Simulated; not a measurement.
## GeH4SOF2: nudged elastic band

System: GeH4SOF2.
Method: RKS B3LYP/def2-SVP.

It belongs to a series of runs on one base structure; here: band between the two ends. Figures and captions count atoms from 1; the log counts them from 0 in places.

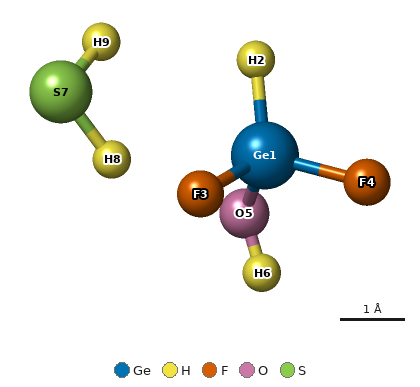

*The input geometry (ball-and-stick view, seen at a tilt; atoms are numbered from 1 in the order of the input). Sticks mark near contacts.*

**Results in brief**

| quantity | value |
| --- | --- |
| outcome | converged |
| highest image above the start | 2.244 eV |
| highest image above the end | 2.249 eV |
| hardware | 4 threads of Arm Neoverse V2, 24 GiB of memory available, shared host |
| wall time | 5.1 min (CPU time 19 min) |
| peak memory | 0.29 GiB |

**Remarks**

Whether the highest image is a saddle point, and of what order, was not checked.

**The input**
```yaml
crystal:
  periodic: [false, false, false]
  atoms:
    - { symbol: Ge, position_ang: [-0.174404, 0.261992, -0.032713] }
    - { symbol: H, position_ang: [0.343631, 0.614797, 1.347542] }
    - { symbol: F, position_ang: [1.059318, 0.331184, -1.243997] }
    - { symbol: F, position_ang: [-1.342528, 1.419223, -0.583928] }
    - { symbol: O, position_ang: [-0.945325, -1.32225, -0.079974] }
    - { symbol: H, position_ang: [-1.447301, -1.478258, -0.893512] }
    - { symbol: S, position_ang: [1.805005, -2.573827, 1.623034] }
    - { symbol: H, position_ang: [0.671844, -2.708299, 0.894143] }
    - { symbol: H, position_ang: [1.114661, -2.538961, 2.786503] }
basis:
  gaussian: { orbitals: def2-SVP }
hamiltonian:
  xc: b3lyp
neb:
  order_check: false
  images: 7
  f_tol: 0.05
  max_iterations: 60
  final_atoms:
    - { symbol: Ge, position_ang: [0.14909836, -0.65473749, -0.53589056] }
    - { symbol: H, position_ang: [0.42557896, -0.2617755, 3.76201102] }
    - { symbol: F, position_ang: [0.77087348, 0.13642536, -1.94224919] }
    - { symbol: F, position_ang: [-0.0050455, 0.55728327, 0.68594731] }
    - { symbol: O, position_ang: [-1.50975712, -1.16149963, -0.81127129] }
    - { symbol: H, position_ang: [-1.58941635, -1.83645831, -1.50088942] }
    - { symbol: S, position_ang: [1.6127683, -2.21318156, 0.00330981] }
    - { symbol: H, position_ang: [0.89918971, -2.57180472, 1.09872719] }
    - { symbol: H, position_ang: [0.33161117, 0.01134957, 3.05740312] }
  initial_path:
    images:
      - { positions_ang: [[-0.174404, 0.261992, -0.032713], [0.343631, 0.614797, 1.347542], [1.059318, 0.331184, -1.243997], [-1.342528, 1.419223, -0.583928], [-0.945325, -1.32225, -0.079974], [-1.447301, -1.478258, -0.893512], [1.805005, -2.573827, 1.623034], [0.671844, -2.708299, 0.894143], [1.114661, -2.538961, 2.786503]] }
      - { positions_ang: [[-0.14089499, 0.19872174, -0.01616691], [0.27922907, 0.45074068, 1.49280509], [1.17022731, 0.26057456, -1.09030745], [-1.22845575, 1.40978855, -0.5465699], [-0.93177641, -1.34975004, -0.19472713], [-1.40717051, -1.59003623, -0.6079616], [1.69606189, -2.43322447, 1.39026683], [0.65248187, -2.82458878, 0.81942552], [0.9951985, -2.11662501, 2.57033355]] }
      - { positions_ang: [[-0.10738597, 0.13545149, 0.00037917], [0.21482714, 0.28668436, 1.63806818], [1.28113662, 0.18996512, -0.93661789], [-1.11438349, 1.40035409, -0.50921181], [-0.91822781, -1.37725007, -0.30948025], [-1.36704001, -1.70181445, -0.32241119], [1.58711879, -2.29262195, 1.15749965], [0.63311974, -2.94087856, 0.74470803], [0.875736, -1.69428903, 2.35416411]] }
      - { positions_ang: [[-0.07387696, 0.07218123, 0.01692526], [0.15042521, 0.12262804, 1.78333127], [1.39204593, 0.11935568, -0.78292834], [-1.00031124, 1.39091964, -0.47185371], [-0.90467922, -1.40475011, -0.42423338], [-1.32690952, -1.81359268, -0.03686079], [1.47817568, -2.15201942, 0.92473248], [0.61375762, -3.05716834, 0.66999055], [0.7562735, -1.27195304, 2.13799466]] }
      - { positions_ang: [[-0.04036794, 0.00891098, 0.03347135], [0.08602328, -0.04142828, 1.92859436], [1.50295524, 0.04874624, -0.62923879], [-0.88623899, 1.38148519, -0.43449562], [-0.89113063, -1.43225015, -0.53898651], [-1.28677902, -1.9253709, 0.24868962], [1.36923257, -2.01141689, 0.69196531], [0.59439549, -3.17345813, 0.59527307], [0.636811, -0.84961705, 1.92182521]] }
      - { positions_ang: [[0.00699864, -0.15700114, -0.10886913], [0.1709122, -0.09651509, 2.38694852], [1.3199348, 0.07066602, -0.95749139], [-0.66594062, 1.17543471, -0.15438488], [-1.04578725, -1.36456252, -0.6070577], [-1.36243835, -1.90314276, -0.18870514], [1.43011651, -2.06185806, 0.51980143], [0.67059404, -3.02304477, 0.7211366], [0.56051104, -0.6343754, 2.20571969]] }
      - { positions_ang: [[0.05436521, -0.32291325, -0.25120961], [0.25580112, -0.15160189, 2.84530269], [1.13691436, 0.0925858, -1.28574399], [-0.44564225, 0.96938423, 0.12572585], [-1.20044387, -1.29687489, -0.6751289], [-1.43809768, -1.88091461, -0.6260999], [1.49100044, -2.11229922, 0.34763756], [0.7467926, -2.87263142, 0.84700013], [0.48421108, -0.41913374, 2.48961417]] }
      - { positions_ang: [[0.10173179, -0.48882537, -0.39355008], [0.34069004, -0.2066887, 3.30365686], [0.95389392, 0.11450558, -1.61399659], [-0.22534387, 0.76333375, 0.40583658], [-1.3551005, -1.22918726, -0.74320009], [-1.51375702, -1.85868646, -1.06349466], [1.55188437, -2.16274039, 0.17547368], [0.82299116, -2.72221807, 0.97286366], [0.40791112, -0.20389208, 2.77350864]] }
      - { positions_ang: [[0.14909836, -0.65473749, -0.53589056], [0.42557896, -0.2617755, 3.76201102], [0.77087348, 0.13642536, -1.94224919], [-0.0050455, 0.55728327, 0.68594731], [-1.50975712, -1.16149963, -0.81127129], [-1.58941635, -1.83645831, -1.50088942], [1.6127683, -2.21318156, 0.00330981], [0.89918971, -2.57180472, 1.09872719], [0.33161117, 0.01134957, 3.05740312]] }
```

Run as:
```bash
dft run input.yaml --threads 4 --pin off --max-ram 5120MiB --backend cpu --events-out ev --progress --plain --runs-dir out
```

**Log**
```
Engine: dft, aarch64-unknown-linux-gnu
Functional definition: B3LYP
  parameter a0 = 0.2
  parameter ax = 0.72
  parameter ac = 0.81
  exchange = (1 - a0 - ax)*slater_x + ax*b88_x + a0*exact_x
  correlation = (1 - ac)*vwn_rpa_c + ac*lyp_c
1149 factors; integrals over basis functions are off by at most 2.5e-4 eV
mean field evaluation 1: about -74880.1585 eV, gradient 6.7e1 eV
mean field evaluation 2: about -74865.2910 eV, gradient 1.2e2 eV
mean field evaluation 4: about -74887.3632 eV, gradient 5.6e0 eV
mean field evaluation 8: about -74887.4285 eV, gradient 4.3e-2 eV
mean field -74887.42847074 eV, -2752.0622357776 hartree, gradient 5.6e-5 eV, S^2 0.000000; 0 other end points of the search recorded, 0 dependent functions left out
the calculation of the forces begins
reference -74887.42870542 eV, -2752.0622444019 hartree; 39, 39 occupied and 73, 73 virtual orbitals, 1149 factors
1139 factors; integrals over basis functions are off by at most 1.0e-3 eV
mean field evaluation 16: about -74879.8486 eV, gradient 6.8e1 eV
mean field -74887.43390990 eV, -2752.0624356630 hartree, gradient 2.4e-5 eV, S^2 0.000000; 0 other end points of the search recorded, 0 dependent functions left out
[... from here on the field's lines of each further geometry are left out, up to the last ...]
NEB iter   1: max|band force component| = 9.482e1 eV/Å  barrier→ = 15.2992 eV  barrier← = 15.3046 eV  Δτ_max = 0.2000 Å  (247 SCF iters)
NEB iter   2: max|band force component| = 1.527e1 eV/Å  barrier→ = 3.0077 eV  barrier← = 3.0131 eV  Δτ_max = 0.2000 Å  (241 SCF iters)
NEB iter   3: max|band force component| = 1.024e1 eV/Å  barrier→ = 2.8318 eV  barrier← = 2.8372 eV  Δτ_max = 0.2000 Å  (218 SCF iters)
NEB iter   4: max|band force component| = 3.778e0 eV/Å  barrier→ = 2.4841 eV  barrier← = 2.4895 eV  Δτ_max = 0.2000 Å  (219 SCF iters)
NEB iter   5: max|band force component| = 2.207e0 eV/Å  barrier→ = 1.8780 eV  barrier← = 1.8835 eV  Δτ_max = 0.1838 Å  (218 SCF iters)
NEB iter   6: max|band force component| = 1.047e0 eV/Å  barrier→ = 1.6686 eV  barrier← = 1.6740 eV  Δτ_max = 0.1779 Å  (206 SCF iters)
NEB iter   7: max|band force component| = 1.421e0 eV/Å  barrier→ = 1.5116 eV  barrier← = 1.5171 eV  Δτ_max = 0.1025 Å  (208 SCF iters)
NEB iter   8: max|band force component| = 1.683e0 eV/Å  barrier→ = 1.7061 eV  barrier← = 1.7115 eV  Δτ_max = 0.0504 Å  (207 SCF iters)
NEB iter   9: max|band force component| = 9.773e-1 eV/Å  barrier→ = 1.7097 eV  barrier← = 1.7151 eV  CI = image 4  Δτ_max = 0.1028 Å  (206 SCF iters)
NEB iter  10: max|band force component| = 8.551e-1 eV/Å  barrier→ = 1.8822 eV  barrier← = 1.8876 eV  CI = image 4  Δτ_max = 0.2000 Å  (207 SCF iters)
NEB iter  11: max|band force component| = 8.365e-1 eV/Å  barrier→ = 2.1018 eV  barrier← = 2.1072 eV  CI = image 4  Δτ_max = 0.1986 Å  (213 SCF iters)
NEB iter  12: max|band force component| = 5.300e-1 eV/Å  barrier→ = 2.2415 eV  barrier← = 2.2469 eV  CI = image 4  Δτ_max = 0.1998 Å  (207 SCF iters)
NEB iter  13: max|band force component| = 7.513e-1 eV/Å  barrier→ = 2.3296 eV  barrier← = 2.3350 eV  CI = image 4  Δτ_max = 0.1001 Å  (213 SCF iters)
NEB iter  14: max|band force component| = 4.808e-1 eV/Å  barrier→ = 2.2720 eV  barrier← = 2.2774 eV  CI = image 4  Δτ_max = 0.1004 Å  (206 SCF iters)
NEB iter  15: max|band force component| = 2.830e-1 eV/Å  barrier→ = 2.2536 eV  barrier← = 2.2590 eV  CI = image 4  Δτ_max = 0.1001 Å  (207 SCF iters)
NEB iter  16: max|band force component| = 1.629e-1 eV/Å  barrier→ = 2.2465 eV  barrier← = 2.2519 eV  CI = image 4  Δτ_max = 0.1002 Å  (208 SCF iters)
NEB iter  17: max|band force component| = 1.146e-1 eV/Å  barrier→ = 2.2457 eV  barrier← = 2.2512 eV  CI = image 4  Δτ_max = 0.1000 Å  (208 SCF iters)
NEB iter  18: max|band force component| = 1.350e-1 eV/Å  barrier→ = 2.2450 eV  barrier← = 2.2504 eV  CI = image 4  Δτ_max = 0.1000 Å  (209 SCF iters)
NEB iter  19: max|band force component| = 1.379e-1 eV/Å  barrier→ = 2.2445 eV  barrier← = 2.2499 eV  CI = image 4  Δτ_max = 0.1002 Å  (209 SCF iters)
NEB iter  20: max|band force component| = 1.882e-1 eV/Å  barrier→ = 2.2443 eV  barrier← = 2.2498 eV  CI = image 4  Δτ_max = 0.0500 Å  (209 SCF iters)
NEB iter  21: max|band force component| = 1.011e-1 eV/Å  barrier→ = 2.2443 eV  barrier← = 2.2497 eV  CI = image 4  Δτ_max = 0.1001 Å  (204 SCF iters)
NEB iter  22: max|band force component| = 8.420e-2 eV/Å  barrier→ = 2.2441 eV  barrier← = 2.2496 eV  CI = image 4  Δτ_max = 0.1000 Å  (202 SCF iters)
NEB iter  23: max|band force component| = 7.052e-2 eV/Å  barrier→ = 2.2441 eV  barrier← = 2.2495 eV  CI = image 4  Δτ_max = 0.1000 Å  (201 SCF iters)
NEB iter  24: max|band force component| = 8.958e-2 eV/Å  barrier→ = 2.2441 eV  barrier← = 2.2495 eV  CI = image 4  Δτ_max = 0.0501 Å  (184 SCF iters)
NEB iter  25: max|band force component| = 7.954e-2 eV/Å  barrier→ = 2.2441 eV  barrier← = 2.2495 eV  CI = image 4  Δτ_max = 0.0501 Å  (183 SCF iters)
NEB iter  26: max|band force component| = 7.662e-2 eV/Å  barrier→ = 2.2441 eV  barrier← = 2.2495 eV  CI = image 4  Δτ_max = 0.0503 Å  (195 SCF iters)
NEB iter  27: max|band force component| = 7.413e-2 eV/Å  barrier→ = 2.2441 eV  barrier← = 2.2495 eV  CI = image 4  Δτ_max = 0.1001 Å  (193 SCF iters)
NEB iter  28: max|band force component| = 2.440e-1 eV/Å  barrier→ = 2.2441 eV  barrier← = 2.2495 eV  CI = image 4  Δτ_max = 0.0501 Å  (192 SCF iters)
the calculation of the forces begins
reference -74887.43241435 eV, -2752.0623807025 hartree; 39, 39 occupied and 73, 73 virtual orbitals, 1139 factors
1151 factors; integrals over basis functions are off by at most 6.2e-4 eV
mean field -74885.18441471 eV, -2751.9797682396 hartree, gradient 1.3e-5 eV, S^2 0.000000; 1 other end points of the search recorded, 0 dependent functions left out
the calculation of the forces begins
reference -74885.18463354 eV, -2751.9797762814 hartree; 39, 39 occupied and 73, 73 virtual orbitals, 1151 factors
NEB iter  29: max|band force component| = 4.984e-2 eV/Å  barrier→ = 2.2441 eV  barrier← = 2.2495 eV  CI = image 4  Δτ_max = 0.0000 Å  (389 SCF iters)
```

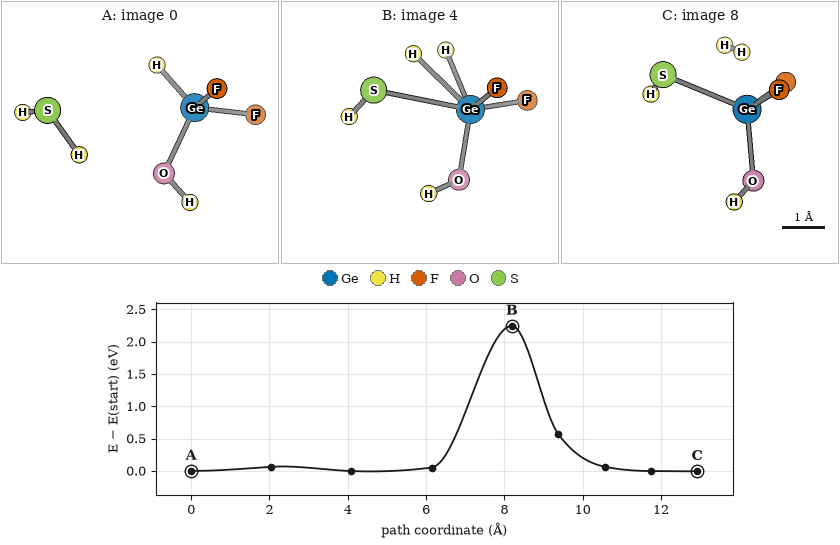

*Images of the last band (counted from 0; ball-and-stick, seen at a tilt) above the energy along the path; the line is a cubic interpolation that uses the forces.*

The highest image is number 4, 2.244 eV above the start and 2.249 eV above the end (the climbing image); the end lies 0.005 eV below the start. A further maximum stands at image 1, 0.062 eV from the start, so the path isn't one elementary step. The path is 12.92 Å long. The band converged in 29 iterations.

```
Total energy: -74885.18463354 eV, -2751.9797762814 hartree
Atom 0 at    -0.015163    -0.274582     0.061225 Å, force     0.000133    -0.000179    -0.000345 eV/Å
Atom 1 at     0.370612     0.065364     1.780472 Å, force     0.000158    -0.000217     0.000364 eV/Å
Atom 2 at     1.312554     0.256412    -0.911197 Å, force    -0.000273    -0.000145     0.000023 eV/Å
Atom 3 at    -0.916919     1.205435     0.208549 Å, force    -0.000094     0.000345    -0.000046 eV/Å
Atom 4 at    -1.300891    -1.269034    -0.613088 Å, force     0.000128     0.000305     0.000045 eV/Å
Atom 5 at    -0.972691    -2.159125    -0.811276 Å, force     0.000167    -0.000411    -0.000045 eV/Å
Atom 6 at     1.386218    -2.219097     0.901690 Å, force     0.000270     0.000613    -0.000385 eV/Å
Atom 7 at     0.325057    -2.844750     1.470496 Å, force    -0.000554    -0.000367     0.000295 eV/Å
Atom 8 at     0.896124    -0.755022     1.730227 Å, force     0.000064     0.000056     0.000094 eV/Å
Dipole moment:    -0.003137    -0.607490     0.359744 e Å
this run last wrote the band of iteration 29 to [file]
```

**The last band as extended XYZ (Å, eV, eV/Å)**
```
9
Properties=species:S:1:pos:R:3:forces:R:3 image=0 energy=-74887.42847
Ge   -0.1744    0.2620   -0.0327   -0.0035   0.0031  -0.0046
H     0.3436    0.6148    1.3475    0.0018  -0.0012  -0.0002
F     1.0593    0.3312   -1.2440   -0.0012  -0.0002   0.0038
F    -1.3425    1.4192   -0.5839    0.0014  -0.0058  -0.0006
O    -0.9453   -1.3222   -0.0800    0.0015   0.0043   0.0003
H    -1.4473   -1.4783   -0.8935    0.0020   0.0010   0.0026
S     1.8050   -2.5738    1.6230   -0.0088   0.0025   0.0108
H     0.6718   -2.7083    0.8941   -0.0005  -0.0017   0.0010
H     1.1147   -2.5390    2.7865    0.0073  -0.0019  -0.0131
9
Properties=species:S:1:pos:R:3:forces:R:3 image=1 energy=-74887.36629
Ge   -0.3898    0.3914   -0.0516    0.0176  -0.0006  -0.0102
H    -0.1866    0.7014    1.4205    0.0049  -0.0066   0.0012
F     1.0538    0.5672   -0.9919   -0.0002   0.0018   0.0052
F    -1.4617    1.5559   -0.7618   -0.0018  -0.0066   0.0002
O    -1.0521   -1.2144   -0.2991   -0.0208  -0.0354   0.0328
H    -0.9863   -1.5327   -1.2102   -0.0073   0.0226  -0.0310
S     1.4360   -2.6253    1.3166    0.0181   0.0173   0.0203
H     0.3755   -3.0365    2.0474    0.0053   0.0234  -0.0149
H     2.2962   -2.8014    2.3472   -0.0159  -0.0161  -0.0037
9
Properties=species:S:1:pos:R:3:forces:R:3 image=2 energy=-74887.43251
Ge   -0.4319    0.6365   -0.1524    0.0150   0.0045  -0.0082
H    -0.3652    1.2349    1.2525   -0.0059   0.0086   0.0025
F     1.1008    0.8933   -0.9249   -0.0002  -0.0096   0.0099
F    -1.5932    1.5042   -1.0888   -0.0067   0.0057  -0.0027
O    -0.8869   -1.0442   -0.2880   -0.0390   0.0033  -0.0107
H    -0.1915   -1.6678   -0.0074    0.0511  -0.0184   0.0361
S     1.3508   -3.2225    1.0849    0.0007  -0.0033  -0.0069
H     0.3450   -3.8096    1.7736   -0.0057  -0.0018  -0.0022
H     1.7570   -2.5193    2.1677   -0.0093   0.0111  -0.0177
9
Properties=species:S:1:pos:R:3:forces:R:3 image=3 energy=-74887.37747
Ge   -0.3337    0.2811    0.0331   -0.0052   0.0477  -0.0155
H    -0.1153    0.3153    1.5467   -0.0266   0.0091  -0.0142
F     1.2128    0.4469   -0.7369   -0.0269   0.0041   0.0240
F    -1.2476    1.6696   -0.4270   -0.0169   0.0087  -0.0258
O    -1.1942   -1.0886   -0.6413    0.0543   0.0040   0.0328
H    -0.6635   -1.8957   -0.5330    0.0123  -0.0091  -0.0033
S     1.3356   -2.8817    1.0177   -0.0442  -0.0059  -0.0381
H     0.3866   -3.1207    1.9514    0.0095  -0.0147   0.0459
H     1.7042   -1.7206    1.6064    0.0437  -0.0439  -0.0058
9
Properties=species:S:1:pos:R:3:forces:R:3 image=4 energy=-74885.18441
Ge   -0.0152   -0.2746    0.0612    0.0001  -0.0002  -0.0003
H     0.3706    0.0654    1.7805    0.0002  -0.0002   0.0004
F     1.3126    0.2564   -0.9112   -0.0003  -0.0001   0.0000
F    -0.9169    1.2054    0.2085   -0.0001   0.0003   0.0000
O    -1.3009   -1.2690   -0.6131    0.0001   0.0003   0.0000
H    -0.9727   -2.1591   -0.8113    0.0002  -0.0004   0.0000
S     1.3862   -2.2191    0.9017    0.0003   0.0006  -0.0004
H     0.3251   -2.8447    1.4705   -0.0006  -0.0004   0.0003
H     0.8961   -0.7550    1.7302    0.0001   0.0001   0.0001
9
Properties=species:S:1:pos:R:3:forces:R:3 image=5 energy=-74886.85880
Ge    0.0495   -0.5077   -0.1624    0.0798  -0.1629  -0.1769
H     0.4582    0.1934    2.3084    0.0559   0.1307   0.3528
F     1.2036    0.2886   -1.1729   -0.0564  -0.0252  -0.2283
F    -0.7079    0.8735    0.5618    0.1758  -0.2467   0.1790
O    -1.3597   -1.2685   -0.8772   -0.0263  -0.0301  -0.1989
H    -1.1396   -2.1948   -1.0528   -0.1195  -0.0573  -0.1501
S     1.3309   -2.1947    0.6084   -0.0939   0.0418  -0.1500
H     0.3386   -2.7688    1.3337   -0.0097   0.0668  -0.0246
H     0.9113   -0.4155    2.2700   -0.0057   0.2829   0.3970
9
Properties=species:S:1:pos:R:3:forces:R:3 image=6 energy=-74887.36384
Ge    0.0286   -0.6116   -0.3619   -0.0161  -0.0093  -0.0056
H     0.5497    0.2192    2.7701    0.0094   0.0124   0.0478
F     0.9870    0.2712   -1.4966   -0.0222  -0.0262  -0.0471
F    -0.5525    0.5941    0.7300    0.0191  -0.0364   0.0054
O    -1.4439   -1.2410   -1.0807    0.0066  -0.0019  -0.0265
H    -1.3004   -2.1071   -1.4882   -0.0289   0.0045  -0.0555
S     1.3601   -2.1656    0.4716    0.0291   0.0050  -0.0213
H     0.3833   -2.6804    1.2566   -0.0159   0.0230   0.0033
H     1.0728   -0.2731    3.0162    0.0190   0.0290   0.0995
9
Properties=species:S:1:pos:R:3:forces:R:3 image=7 energy=-74887.43218
Ge    0.0790   -0.6564   -0.5070    0.0018   0.0135   0.0045
H     0.4810    0.0221    3.0130   -0.0009  -0.0002   0.0022
F     0.7905    0.1851   -1.8394   -0.0050  -0.0029  -0.0067
F    -0.2190    0.5245    0.7189   -0.0044  -0.0018  -0.0006
O    -1.5314   -1.2134   -0.9316    0.0308  -0.0051  -0.0087
H    -1.5225   -1.8828   -1.6312   -0.0175   0.0032   0.0062
S     1.5465   -2.1729    0.1316   -0.0086  -0.0035  -0.0040
H     0.7645   -2.5587    1.1692    0.0065  -0.0064   0.0008
H     0.6962   -0.2420    3.6936   -0.0026   0.0031   0.0063
9
Properties=species:S:1:pos:R:3:forces:R:3 image=8 energy=-74887.43391
Ge    0.1491   -0.6547   -0.5359   -0.0200  -0.0039  -0.0127
H     0.4256   -0.2618    3.7620   -0.0017   0.0037  -0.0100
F     0.7709    0.1364   -1.9422   -0.0027  -0.0009   0.0043
F    -0.0050    0.5573    0.6859   -0.0002  -0.0009   0.0009
O    -1.5098   -1.1615   -0.8113    0.0268  -0.0024  -0.0049
H    -1.5894   -1.8365   -1.5009   -0.0016   0.0087   0.0090
S     1.6128   -2.2132    0.0033   -0.0086   0.0000   0.0080
H     0.8992   -2.5718    1.0987    0.0062  -0.0015  -0.0048
H     0.3316    0.0114    3.0574    0.0017  -0.0028   0.0102
```
